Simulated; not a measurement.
Si$_{6}$H$_{2}$Br (slab)

Input

```
crystal:
  lattice:
    - [7.6805938572, 0.0, 0.0]
    - [0.0, 3.8402969286, 0.0]
    - [0.0, 0.0, 22.80875]
  atoms:
    - { symbol: Si, position: [0.0950640638, 0.0, 0.6558338357] }
    - { symbol: Si, position: [0.4049359362, 0.0, 0.6558338357] }
    - { symbol: Si, position: [0.0, 0.5, 0.607266948] }
    - { symbol: Si, position: [0.5, 0.5, 0.607266948] }
    - { symbol: Si, position: [0.25, 0.5, 0.5477393544] }
    - { symbol: Si, position: [0.75, 0.5, 0.5477393544] }
    - { symbol: Si, position: [0.25, 0.0, 0.4882117608] }
    - { symbol: Si, position: [0.75, 0.0, 0.4882117608] }
    - { symbol: Si, position: [0.0, 0.0, 0.4286841673] }
    - { symbol: Si, position: [0.5, 0.0, 0.4286841673] }
    - { symbol: Si, position: [0.0, 0.5, 0.3691565737] }
    - { symbol: Si, position: [0.5, 0.5, 0.3691565737] }
    - { symbol: H, position: [-0.1510299882, 0.5, 0.3288211761] }
    - { symbol: H, position: [0.1510299882, 0.5, 0.3288211761] }
    - { symbol: H, position: [0.3489700118, 0.5, 0.3288211761] }
    - { symbol: H, position: [0.6510299882, 0.5, 0.3288211761] }
    - { symbol: Br, position: [-0.0064905835, 0.0, 0.7472461227] }
    - { symbol: Br, position: [0.5064905835, 0.0, 0.7472461227] }
scf:
  occupations: { method: gaussian, width: 0.05 }
output:
  forces: true
  write_density: true
  write_potential: true
  elf: true
  volumetric_format: npy
hamiltonian:
  xc: pbe
kpoints:
  mp_grid: { grid: [3, 6, 1] }
efield:
  axis: 3
  dipole_correction: true
relax:
  f_tol: 0.008
  max_steps: 100
  constraints: [{ sites: [10, 11, 12, 13, 14, 15] }]
```

Command:

```sh
dft run input.yaml --threads 8 --pin off --max-ram 12288MiB --backend cpu --events-out ev --progress --plain --runs-dir out
```

The fields are those of the relaxed geometry.

Level of theory: DFT PBE, scalar-relativistic, plane waves, PAW.

**What will maps of the valence pseudo-density and electron localisation function show?**

Si–Si (2.35 Å): ρ at the midpoint is about 0.58 e/Å³; the ELF peaks at about 0.95 between the atoms; a covalent bond.

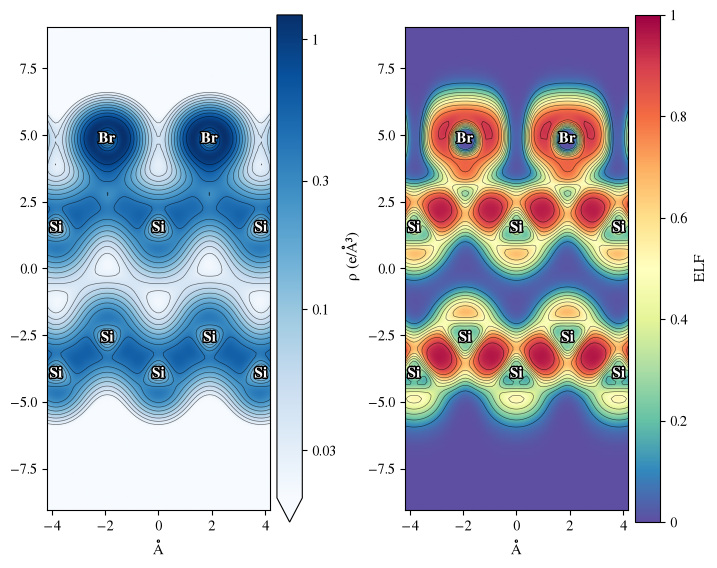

Computed valence pseudo-density and electron localisation function on the (100) plane of the calculation cell, a cut from vacuum to vacuum, in this order. Atoms just off the plane (Si, 0.6 Å away) can leave unmarked features too.

Core electrons are frozen (PAW), and the valence fields are smoothed inside the atomic spheres.

The PBE relaxation behind this (18 atoms in its input) took 14 s on 8 threads of Arm Neoverse V2, with a peak memory of 1.6 GiB. The host was shared, so the time is rough. The program was a development build.
